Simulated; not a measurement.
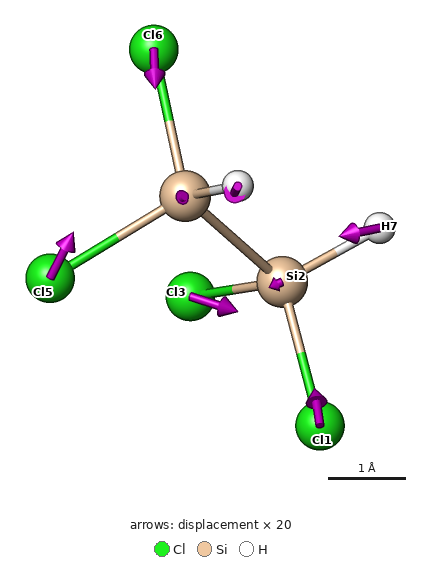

This is a relaxation of Si₂H₂Cl₄. The starting structure is drawn; purple arrows show the displacements, 20 times their true length. The two geometries are superimposed by the best rigid fit.

A ball-and-stick model, seen from a free direction.

The start comes from PBE-D4/def2-SVP.

Method: RKS PBE0-D4/def2-TZVP. (force threshold 0.005 eV/Å; at most 150 steps)

> What happened in the run?

The largest moves after the best rigid fit, 0.036 Å, are those of Cl atoms. Largest moves by element: Cl 0.036 Å, H 0.032 Å, Si 0.010 Å. Some distances before and after: Cl–Si 2.078 → 2.046 Å, H–Si 1.499 → 1.479 Å, Si–Si 2.349 → 2.340 Å. Over 5 geometry steps the energy falls by 0.048 eV. The largest force component goes from 0.59 to 0.0038 eV/Å.

The PBE0-D4/def2-TZVP relaxation behind this (8 atoms in its input) took 43 s (wall time) on 4 threads of Arm Neoverse V1. The host was shared, so the time is rough. The program was a development build.
